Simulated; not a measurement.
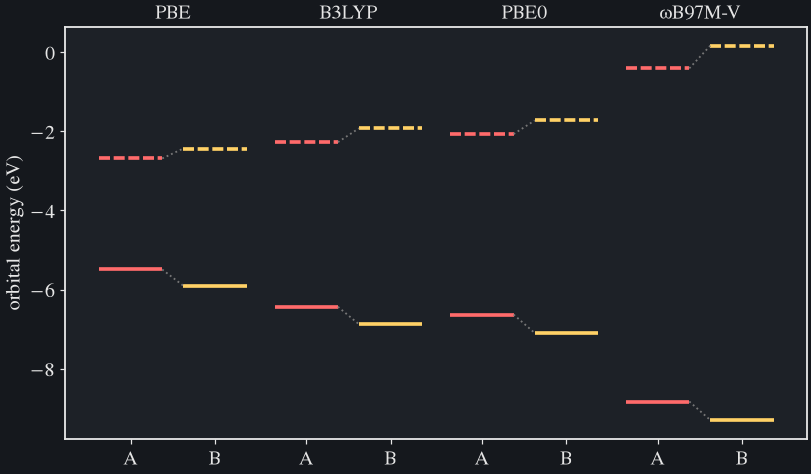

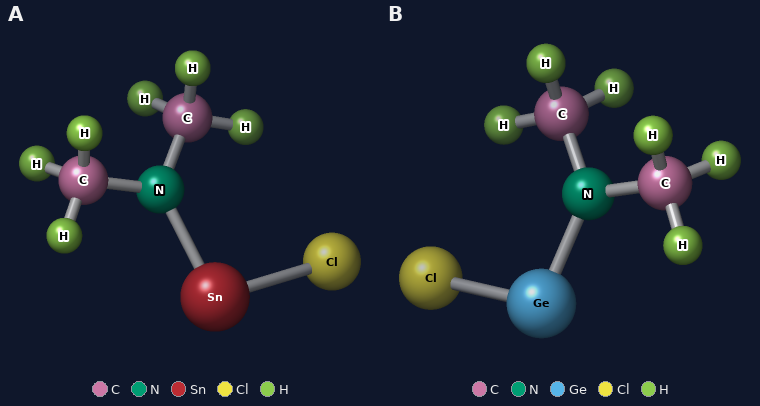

One change: A, C₂H₆ClNSn (SMILES C[N](C)[Sn][Cl]), becomes B, C₂H₆ClGeN (SMILES C[N](C)[Ge][Cl]). SnCl (bound through Sn) on N is replaced by GeCl (bound through Ge). HOMO (solid) and LUMO (dashed) computed in def2-TZVPP at PBE0-D4/def2-TZVP geometries, both minima by their frequencies, gas phase. Empty levels above zero depend strongly on the basis.

Q: What does the change do to HOMO and LUMO?

A: PBE: the HOMO falls by 0.41 eV, the LUMO rises by 0.25 eV, and the separation goes from 2.81 to 3.47 eV. B3LYP: the HOMO falls by 0.44 eV, the LUMO rises by 0.35 eV, and the separation goes from 4.16 to 4.95 eV. PBE0: the HOMO falls by 0.47 eV, the LUMO rises by 0.34 eV, and the separation goes from 4.56 to 5.37 eV. ωB97M-V: the HOMO falls by 0.47 eV, the LUMO rises by 0.58 eV, and the separation goes from 8.42 to 9.47 eV.

Q: Do the functionals agree on the effect?

A: They agree on the direction for both levels; the HOMO shift lies between −0.47 and −0.41 eV and the LUMO shift between 0.25 and 0.58 eV, while the separations themselves differ by up to 6.0 eV between functionals.

Caveats: core potentials past krypton; spin-orbit coupling is left out, and with Sn it can shift these values; one conformer of each flexible molecule.
